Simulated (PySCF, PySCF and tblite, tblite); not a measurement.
**2-methoxypropene (C4H8O): a path driven as rotation about a bond, and NMR exchange**

How fast is rotation about a bond in 2-methoxypropene (C4H8O) (`C=C(C)OC`), and when do the exchanging lines merge?

Programs: PySCF 2.14.0 with density-fitted response routines of our own, and tblite 0.8.0. All values are computed, except where a source is named. Atoms count from 0 throughout.

## (1) The starting structure

13 atoms, charge 0, multiplicity 1; geometry from: force field or distance geometry start.

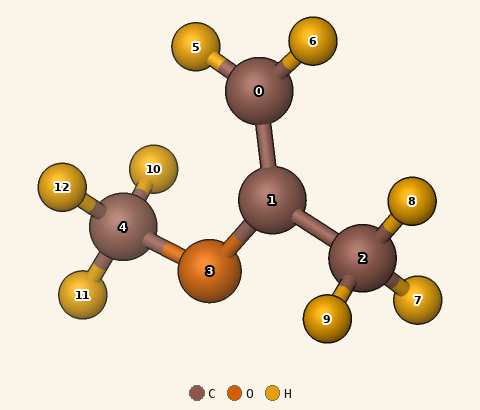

The starting geometry (carbon brown, oxygen orange, hydrogen amber), atoms numbered.

## (2) GFN2-xTB relaxation, start minimum

Job settings and geometry (Å):

```
{"job": {"xc": "GFN2-xTB", "basis": "xTB", "kind": "relax"}, "charge": 0, "multiplicity": 1}
C     -0.453500     1.262300     0.218700
C     -0.385600    -0.062100     0.054600
C     -1.464900    -0.980000     0.549200
O      0.656700    -0.744900    -0.533500
C      1.756700    -0.003200    -1.016100
H      0.302200     1.948800    -0.118100
H     -1.324700     1.719800     0.695700
H     -1.073100    -1.677300     1.288400
H     -2.292400    -0.429700     1.014800
H     -1.889700    -1.548600    -0.288400
H      2.255300     0.541700    -0.218200
H      2.474600    -0.707800    -1.450200
H      1.433900     0.681500    -1.808800
```

Command:

```console
$ OMP_NUM_THREADS=1 python ens_run.py task.json out
```

This one command runs the whole study; its stages follow in the order run.

Standard output:

```text
step      E/eV     max force
  0    -453.78324    0.658
  1    -453.79860    0.322
  2    -453.80512    0.307
  3    -453.81171    0.225
  4    -453.81678    0.191
  5    -453.82004    0.128
  6    -453.82199    0.082
  7    -453.82266    0.061
  8    -453.82308    0.051
  9    -453.82355    0.059
 10    -453.82397    0.057
 11    -453.82430    0.045
 12    -453.82458    0.036
 13    -453.82488    0.044
 14    -453.82513    0.036
 15    -453.82527    0.025
 16    -453.82533    0.019
 17    -453.82538    0.024
 18    -453.82542    0.021
 19    -453.82545    0.013
 20    -453.82547    0.013
 21    -453.82549    0.012
 22    -453.82551    0.013
 23    -453.82553    0.009
 24    -453.82554    0.006
 25    -453.82554    0.006
 26    -453.82555    0.005
 27    -453.82555    0.003
 28    -453.82555    0.003
 29    -453.82555    0.003
 30    -453.82555    0.003
```

The energy fell by 0.042 eV, and the atoms moved 0.04 Å (root mean square).

## (3) Relaxed scan, rotation

Job settings and geometry (Å):

```
{"job": {"xc": "GFN2-xTB", "basis": "xTB", "coordinate": [["t", [0, 1, 3, 4], 0.5], ["t", [2, 1, 3, 4], 0.5]], "kind": "drive"}, "charge": 0, "multiplicity": 1}
C     -0.451984     1.277092     0.213236
C     -0.387901    -0.040271     0.069633
C     -1.456428    -0.981799     0.539559
O      0.633107    -0.735843    -0.512810
C      1.728003    -0.009304    -1.009172
H      0.314068     1.950384    -0.123918
H     -1.303268     1.726809     0.688004
H     -1.036651    -1.685233     1.256149
H     -2.271223    -0.436335     1.003549
H     -1.837567    -1.555101    -0.303426
H      2.230275     0.548776    -0.212277
H      2.414165    -0.745977    -1.424036
H      1.421016     0.687289    -1.796166
```

Standard output:

```text
point  coordinate     E/eV
  0    -75.100     -453.80632
  1    -60.400     -453.75240
  2    -45.600     -453.67388
  3    -30.300     -453.61192
  4    -15.000     -453.57928
  5      0.200     -453.56647
  6     15.400     -453.58009
  7     30.400     -453.60091
  8     45.500     -453.65232
  9     60.400     -453.68081
 10     75.200     -453.69089
 11     90.200     -453.69717
```

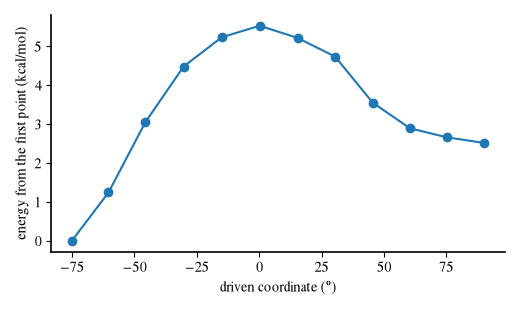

Energy along the scan.

## (4) Nudged elastic band, leg 1

The job, as its differences from that of step 3:

```diff
@@ -1,2 +1,2 @@
-{"job": {"xc": "GFN2-xTB", "basis": "xTB", "coordinate": [["t", [0, 1, 3, 4], 0.5], ["t", [2, 1, 3, 4], 0.5]], "kind": "drive"}, "charge": 0, "multiplicity": 1}
+{"job": {"xc": "GFN2-xTB", "basis": "xTB", "kind": "neb"}, "charge": 0, "multiplicity": 1}
 C     -0.451984     1.277092     0.213236
```

Standard output:

```text
image   E - E0 / eV
  0       0.0000
  1       0.0935
  2       0.2192
  3       0.2587
  4       0.2215
  5       0.1508
  6       0.1270
```

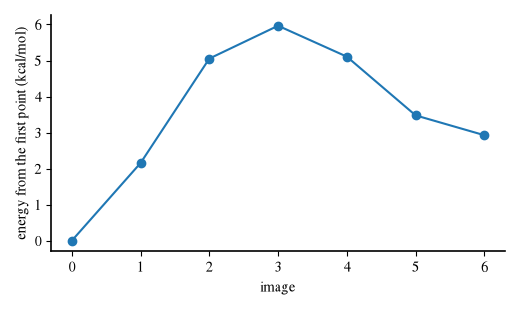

Energy along the band.

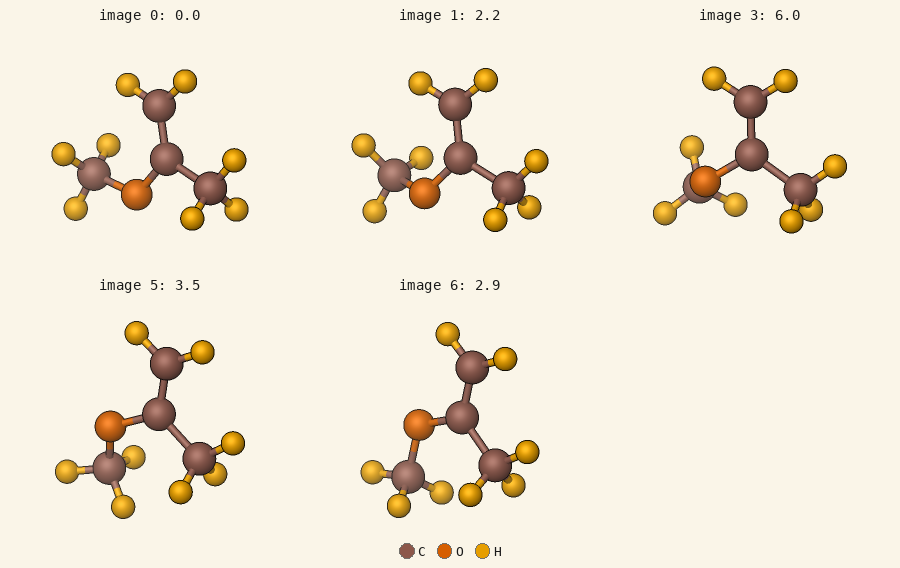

Images along the band, with energies in kcal/mol.

## (5) Saddle search, leg 1

Job settings and geometry (Å):

```
{"job": {"xc": "GFN2-xTB", "basis": "xTB", "kind": "saddle"}, "charge": 0, "multiplicity": 1}
C     -0.860398     1.501385     0.040646
C     -0.530968     0.227595    -0.099889
C     -1.091195    -0.890595     0.728190
O      0.343060    -0.172370    -1.101535
C      1.689363    -0.276718    -0.700534
H     -0.434458     2.261817    -0.589738
H     -1.576433     1.817211     0.777045
H     -0.290404    -1.432824     1.230170
H     -1.783329    -0.511093     1.472786
H     -1.609104    -1.593935     0.077531
H      1.804347    -0.912568     0.184382
H      2.222938    -0.727351    -1.535761
H      2.116583     0.709447    -0.483293
```

Standard output:

```text
step      E/eV     max force
  0    -453.56687   0.0203
  1    -453.56953   0.1334
  2    -453.56844   0.0369
  3    -453.56962   0.0117
  4    -453.57016   0.1050
  5    -453.56996   0.0168
  6    -453.57037   0.0083
  7    -453.57063   0.0250
  8    -453.57052   0.0042
  9    -453.57064   0.0082
 10    -453.57067   0.0037
 11    -453.57067   0.0000
lowest wavenumbers (cm-1): -78.4 110.7 161.1 251.9 384.7 434.0
```

Point group C1; 1 imaginary mode, 78i cm⁻¹, carried by C4, O3, H10, H12. Steps downhill from it reached both ends.

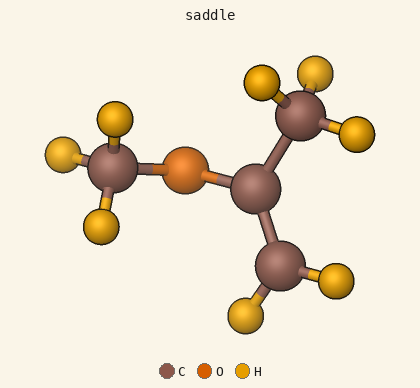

The saddle point.

## (6) Shieldings, start: BP86/pcSseg-1

Job settings and geometry (Å):

```
{"job": {"kind": "nmr", "xc": "BP86", "basis": "pcSseg-1", "pop": false}, "charge": 0, "multiplicity": 1}
C     -0.451984     1.277092     0.213236
C     -0.387901    -0.040271     0.069633
C     -1.456428    -0.981799     0.539559
O      0.633107    -0.735843    -0.512810
C      1.728003    -0.009304    -1.009172
H      0.314068     1.950384    -0.123918
H     -1.303268     1.726809     0.688004
H     -1.036651    -1.685233     1.256149
H     -2.271223    -0.436335     1.003549
H     -1.837567    -1.555101    -0.303426
H      2.230275     0.548776    -0.212277
H      2.414165    -0.745977    -1.424036
H      1.421016     0.687289    -1.796166
```

Standard output:

```text
coarse grid: 10392 points
cycle   1  E = -232.2463829251  dE =  4.244e-01  |g| = 6.845e-01  |ddm| = 3.086e+00
cycle   2  E = -232.0903866498  dE =  1.560e-01  |g| = 1.108e+00  |ddm| = 1.545e+00
cycle   3  E = -232.3428895961  dE = -2.525e-01  |g| = 2.001e-01  |ddm| = 1.066e+00
cycle   4  E = -232.3499789635  dE = -7.089e-03  |g| = 6.047e-02  |ddm| = 1.728e-01
cycle   5  E = -232.3505641932  dE = -5.852e-04  |g| = 3.316e-02  |ddm| = 7.167e-02
cycle   6  E = -232.3508573155  dE = -2.931e-04  |g| = 6.152e-03  |ddm| = 3.370e-02
cycle   7  E = -232.3508664810  dE = -9.165e-06  |g| = 1.158e-03  |ddm| = 4.995e-03
final grid: 99016 points
cycle   8  E = -232.4089314378  dE = -4.145e-05  |g| = 1.095e-02  |ddm| = 3.087e-02
cycle   9  E = -232.4088455725  dE =  8.587e-05  |g| = 2.378e-02  |ddm| = 2.181e-02
cycle  10  E = -232.4089508885  dE = -1.053e-04  |g| = 3.086e-03  |ddm| = 1.794e-02
cycle  11  E = -232.4089534275  dE = -2.539e-06  |g| = 5.890e-04  |ddm| = 3.078e-03
cycle  12  E = -232.4089534790  dE = -5.148e-08  |g| = 2.514e-04  |ddm| = 5.556e-04
cycle  13  E = -232.4089534498  dE =  2.919e-08  |g| = 2.670e-05  |ddm| = 2.177e-04
cycle  14  E = -232.4089534500  dE = -1.709e-10  |g| = 6.315e-06  |ddm| = 3.357e-05
converged SCF energy = -232.4089534500

GIAO shielding tensors (ppm)
atom      isotropic    diamagn.    paramagn.     s11        s22        s33       span
  0 C      102.213     257.890    -155.677     24.454    119.203    162.982    138.528
  1 C       13.867     255.039    -241.173    -89.438     38.743     92.295    181.734
  2 C      157.536     247.689     -90.152    136.679    150.440    185.491     48.812
  3 O      195.172     399.183    -204.010     69.237    231.230    285.050    215.814
  4 C      124.753     246.414    -121.660     93.113    106.421    174.726     81.613
  5 H       28.069      33.158      -5.089     25.762     25.821     32.623      6.861
  6 H       27.786      32.240      -4.454     25.846     26.958     30.554      4.708
  7 H       29.697      29.463       0.234     26.268     28.010     34.813      8.544
  8 H       30.096      29.843       0.253     26.209     29.384     34.694      8.485
  9 H       29.695      29.184       0.511     26.268     28.006     34.810      8.542
 10 H       28.107      30.562      -2.455     25.236     25.526     33.560      8.323
 11 H       27.597      28.943      -1.346     23.811     26.113     32.868      9.057
 12 H       28.100      30.294      -2.194     25.245     25.509     33.547      8.302
```

Run time: 21 s. Hardware: 1 thread of Arm Neoverse N1, shared host; peak memory 0.55 GiB.

In short: HOMO -5.44 eV, LUMO 0.04 eV; dipole 0.63 D.

## (7) Shieldings, saddle of leg 1: BP86/pcSseg-1

Job settings and geometry (Å):

```
{"job": {"kind": "nmr", "xc": "BP86", "basis": "pcSseg-1", "pop": false}, "charge": 0, "multiplicity": 1}
C     -0.835378     1.489856     0.024825
C     -0.534793     0.207517    -0.099705
C     -1.109633    -0.887712     0.748074
O      0.333328    -0.220446    -1.095661
C      1.686308    -0.271934    -0.708211
H     -0.394413     2.231147    -0.618411
H     -1.539880     1.833364     0.759808
H     -0.316755    -1.402507     1.290319
H     -1.825334    -0.489300     1.459961
H     -1.602213    -1.618722     0.108765
H      1.849778    -0.993958     0.100712
H      2.243557    -0.588272    -1.588229
H      2.045428     0.710965    -0.382245
```

Standard output:

```text
coarse grid: 10392 points
cycle   1  E = -232.2303017769  dE =  4.067e-01  |g| = 7.092e-01  |ddm| = 3.090e+00
cycle   2  E = -232.0429342749  dE =  1.874e-01  |g| = 1.191e+00  |ddm| = 1.831e+00
cycle   3  E = -232.3332296693  dE = -2.903e-01  |g| = 1.890e-01  |ddm| = 1.344e+00
cycle   4  E = -232.3399494341  dE = -6.720e-03  |g| = 4.431e-02  |ddm| = 1.569e-01
cycle   5  E = -232.3403268255  dE = -3.774e-04  |g| = 1.794e-02  |ddm| = 4.510e-02
cycle   6  E = -232.3403846065  dE = -5.778e-05  |g| = 1.073e-02  |ddm| = 2.440e-02
cycle   7  E = -232.3404146752  dE = -3.007e-05  |g| = 8.214e-04  |ddm| = 8.691e-03
cycle   8  E = -232.3404148228  dE = -1.477e-07  |g| = 3.576e-04  |ddm| = 1.096e-03
final grid: 99016 points
cycle   9  E = -232.3986275505  dE = -3.816e-05  |g| = 1.010e-02  |ddm| = 2.913e-02
cycle  10  E = -232.3985785579  dE =  4.899e-05  |g| = 1.912e-02  |ddm| = 1.768e-02
cycle  11  E = -232.3986452764  dE = -6.672e-05  |g| = 2.192e-03  |ddm| = 1.350e-02
cycle  12  E = -232.3986463910  dE = -1.115e-06  |g| = 4.804e-04  |ddm| = 2.378e-03
cycle  13  E = -232.3986464273  dE = -3.627e-08  |g| = 2.790e-04  |ddm| = 5.564e-04
cycle  14  E = -232.3986464479  dE = -2.060e-08  |g| = 3.090e-05  |ddm| = 2.397e-04
cycle  15  E = -232.3986464481  dE = -2.120e-10  |g| = 8.708e-06  |ddm| = 3.541e-05
converged SCF energy = -232.3986464481

GIAO shielding tensors (ppm)
atom      isotropic    diamagn.    paramagn.     s11        s22        s33       span
  0 C       77.785     254.715    -176.930    -23.294    109.864    146.786    170.080
  1 C        7.263     255.837    -248.575   -102.993     36.109     88.671    191.664
  2 C      161.911     248.286     -86.375    141.103    160.435    184.194     43.091
  3 O      232.107     399.284    -167.177    174.705    195.117    326.499    151.793
  4 C      117.093     245.925    -128.831     75.874     97.469    177.937    102.063
  5 H       26.906      31.543      -4.636     23.337     25.791     31.590      8.252
  6 H       26.909      31.512      -4.603     24.465     25.828     30.435      5.970
  7 H       29.468      30.527      -1.059     25.487     28.929     33.989      8.502
  8 H       30.029      30.079      -0.050     26.280     29.181     34.626      8.346
  9 H       29.961      29.079       0.881     26.526     27.934     35.423      8.897
 10 H       27.789      30.646      -2.856     23.863     26.238     33.268      9.405
 11 H       27.549      29.060      -1.511     24.537     25.235     32.876      8.339
 12 H       28.247      30.542      -2.294     24.689     26.565     33.489      8.800
```

Run time: 22 s. Hardware: 1 thread of Arm Neoverse N1, shared host; peak memory 0.57 GiB.

Key values: HOMO -5.98 eV, LUMO -0.50 eV; dipole 1.39 D.

## (8) Shieldings, end: BP86/pcSseg-1

Job settings and geometry (Å):

```
{"job": {"kind": "nmr", "xc": "BP86", "basis": "pcSseg-1", "pop": false}, "charge": 0, "multiplicity": 1}
C     -1.219647     1.578498    -0.230323
C     -0.424931     0.516823    -0.154736
C     -0.696725    -0.638158     0.762247
O      0.683331     0.490522    -0.962417
C      1.576202    -0.590102    -0.876898
H     -0.995381     2.388057    -0.899382
H     -2.105425     1.656417     0.369302
H      0.122422    -0.779785     1.466617
H     -1.606271    -0.447397     1.322726
H     -0.824043    -1.561685     0.197876
H      1.099180    -1.542246    -1.130486
H      2.356856    -0.381459    -1.607506
H      2.032091    -0.669836     0.115477
```

Standard output:

```text
coarse grid: 10392 points
cycle   1  E = -232.2306285425  dE =  4.286e-01  |g| = 7.073e-01  |ddm| = 3.094e+00
cycle   2  E = -232.0540819797  dE =  1.765e-01  |g| = 1.155e+00  |ddm| = 1.756e+00
cycle   3  E = -232.3351130118  dE = -2.810e-01  |g| = 1.849e-01  |ddm| = 1.235e+00
cycle   4  E = -232.3416313540  dE = -6.518e-03  |g| = 4.501e-02  |ddm| = 1.447e-01
cycle   5  E = -232.3420032324  dE = -3.719e-04  |g| = 1.955e-02  |ddm| = 5.009e-02
cycle   6  E = -232.3420794369  dE = -7.620e-05  |g| = 1.042e-02  |ddm| = 2.632e-02
cycle   7  E = -232.3421068542  dE = -2.742e-05  |g| = 1.032e-03  |ddm| = 8.535e-03
cycle   8  E = -232.3421070934  dE = -2.392e-07  |g| = 3.752e-04  |ddm| = 1.043e-03
final grid: 99016 points
cycle   9  E = -232.4006691349  dE = -5.984e-05  |g| = 1.052e-02  |ddm| = 3.694e-02
cycle  10  E = -232.4006071647  dE =  6.197e-05  |g| = 2.092e-02  |ddm| = 1.940e-02
cycle  11  E = -232.4006878559  dE = -8.069e-05  |g| = 3.115e-03  |ddm| = 1.532e-02
cycle  12  E = -232.4006901680  dE = -2.312e-06  |g| = 6.405e-04  |ddm| = 3.102e-03
cycle  13  E = -232.4006902414  dE = -7.342e-08  |g| = 3.144e-04  |ddm| = 7.556e-04
cycle  14  E = -232.4006902678  dE = -2.639e-08  |g| = 4.137e-05  |ddm| = 2.834e-04
cycle  15  E = -232.4006902682  dE = -3.569e-10  |g| = 1.284e-05  |ddm| = 4.233e-05
converged SCF energy = -232.4006902682

GIAO shielding tensors (ppm)
atom      isotropic    diamagn.    paramagn.     s11        s22        s33       span
  0 C       93.489     254.169    -160.680      5.388    129.978    145.101    139.713
  1 C       17.571     255.801    -238.231    -81.341     43.914     90.138    171.479
  2 C      163.696     251.364     -87.668    152.954    157.148    180.986     28.031
  3 O      210.607     396.787    -186.180     83.420    267.586    280.815    197.395
  4 C      125.339     245.991    -120.651     99.081    101.455    175.482     76.402
  5 H       27.534      31.040      -3.506     24.803     25.737     32.060      7.256
  6 H       27.696      31.507      -3.811     25.639     26.136     31.312      5.673
  7 H       29.625      31.171      -1.546     25.749     28.508     34.618      8.869
  8 H       29.946      30.739      -0.793     26.263     29.188     34.388      8.126
  9 H       29.613      30.826      -1.213     25.782     28.344     34.714      8.933
 10 H       27.853      30.266      -2.413     24.374     26.067     33.118      8.744
 11 H       27.804      28.545      -0.741     24.144     26.150     33.118      8.974
 12 H       27.875      30.405      -2.530     24.463     25.911     33.250      8.787
```

Wall time 22 s (1 thread of Arm Neoverse N1, shared host); peak memory 0.57 GiB.

Key values: HOMO -5.07 eV, LUMO 0.00 eV; dipole 2.21 D.

## (9) Kinetics and line shapes

Job settings and geometry (Å):

```
{"job": {"smiles": "C=C(C)OC", "charge": 0, "mult": 1, "motion": "rotation", "what": "enol ether", "atoms": [1, 3], "drives": [{"terms": [["t", [0, 1, 3, 4], 0.5], ["t", [2, 1, 3, 4], 0.5]], "by": 180, "n": 12}], "study": "path", "level": {"kind": "nmr", "xc": "BP86", "basis": "pcSseg-1"}, "fields": [80, 100, 250], "first": 1, "seed": 332, "kind": "path"}, "charge": 0, "multiplicity": 1}
C     -0.451984     1.277092     0.213236
C     -0.387901    -0.040271     0.069633
C     -1.456428    -0.981799     0.539559
O      0.633107    -0.735843    -0.512810
C      1.728003    -0.009304    -1.009172
H      0.314068     1.950384    -0.123918
H     -1.303268     1.726809     0.688004
H     -1.036651    -1.685233     1.256149
H     -2.271223    -0.436335     1.003549
H     -1.837567    -1.555101    -0.303426
H      2.230275     0.548776    -0.212277
H      2.414165    -0.745977    -1.424036
H      1.421016     0.687289    -1.796166
```

Standard output:

```text
stationary points (kcal/mol above the start)
  n  kind          group   xTB      DFT    lowest mode
  0  minimum      Cs       0.00     0.00      79.5
  1  saddle       C1       5.88     6.38     -78.4
  2  minimum      Cs       2.93     5.07      48.7

GFN2-xTB energies: T/K, barrier G, reaction G (kcal/mol), k forward, k back (1/s)
 150.00     5.39     2.82   8.74e+04   1.12e+09
 200.00     5.44     2.82   9.48e+06   1.15e+10
 250.00     5.50     2.83   1.62e+08   4.81e+10
 298.15     5.57     2.84   1.02e+09   1.23e+11
 350.00     5.66     2.85   4.27e+09   2.55e+11
 400.00     5.75     2.85    1.2e+10   4.35e+11
 500.00     5.96     2.87   5.16e+10    9.3e+11

BP86/pcSseg-1 + D3(BJ) energies: T/K, barrier G, reaction G (kcal/mol), k forward, k back (1/s)
 150.00     5.90     4.96    1.6e+04   2.72e+11
 200.00     5.94     4.97   2.66e+06    7.1e+11
 250.00     6.01     4.97   5.85e+07    1.3e+12
 298.15     6.08     4.98   4.37e+08   1.95e+12
 350.00     6.16     4.99   2.07e+09   2.69e+12
 400.00     6.26     5.00   6.36e+09   3.41e+12
 500.00     6.47     5.02    3.1e+10   4.83e+12
```

Barriers by level (kcal/mol; entropies in cal/(mol K)). Zero-point and thermal terms come from xTB in every row. ΔG‡ leaves symmetry out; the rate counts equivalent paths (a factor of 2); effective ΔG‡, where given, is the barrier that would give that rate by Eyring's equation alone:

```csv
level,ΔE‡,with zero-point,ΔH‡,ΔS‡,ΔG‡ (298 K),ΔE of reaction,k at 298 K (1/s),effective ΔG‡
GFN2-xTB,5.88,5.31,4.97,-2.0,5.57,2.93,1e+09,5.16
BP86/pcSseg-1 + D3(BJ),6.38,5.82,5.48,-2.0,6.08,5.07,4.4e+08,5.67
```

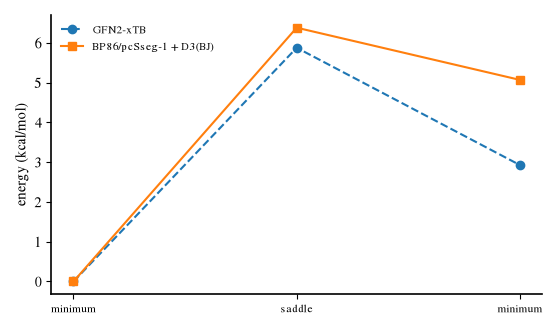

The xTB stationary points, at both levels.

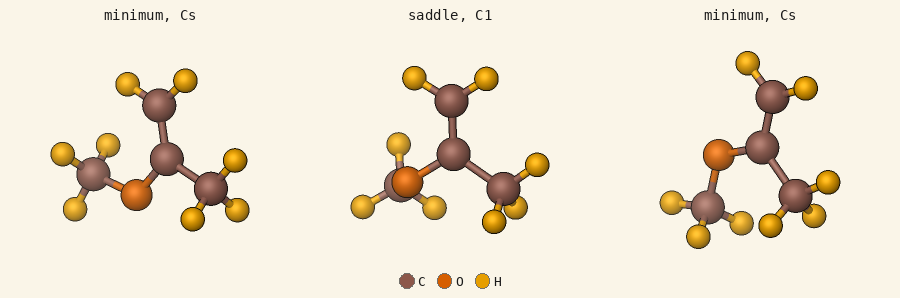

The stationary points in order.

Sites that the driver pairs across this motion, and where their lines would merge (no couplings; faster rotations or exchange between molecules can average them sooner):

```csv
nucleus,sites: shielding (ppm),proton frequency (MHz),spread (Hz),coalescence (K),lines at 298 K
13C,C0: 102.2; C0 (end): 93.5,250,548,not given,–
17O,O3: 195.2; O3 (end): 210.6,250,523,not given,–
13C,C2: 157.5; C2 (end): 163.7,250,387,not given,–
13C,C1: 13.9; C1 (end): 17.6,250,233,not given,–
1H,H5: 28.07; H5 (end): 27.53,250,134,not given,–
13C,C4: 124.8; C4 (end): 125.3,250,37,not given,–
1H,"H7, H8, H9: 29.83; H7, H8, H9 (end): 29.73",250,25,not given,–
1H,"H10, H11, H12: 27.93; H10, H11, H12 (end): 27.84",250,23,not given,–
```

A dash: the driver gave no coalescence for this row (it judged the minor form too scarce).

Rows that set an atom against itself at the end compare its shielding in the two forms.

Lines of quadrupolar nuclei are broad, so their coalescence could hardly be seen.

## (10) Results

| quantity | value |
| --- | --- |
| barrier (BP86/pcSseg-1 + D3(BJ)) | ΔE‡ 6.4, ΔG‡(298 K) 6.1 kcal/mol |
| barrier (GFN2-xTB) | ΔE‡ 5.9 kcal/mol |
| rate at 298 K | 4.4e+08 s⁻¹ |
| end of the path | 5.1 kcal/mol from the start |

The barrier is 6.4 kcal/mol at the DFT level (xTB: 5.9); with thermal terms and the count of paths the DFT value gives a rate of 4.4e+08 s⁻¹ at 298 K. An error of 1.4 kcal/mol changes that rate tenfold.
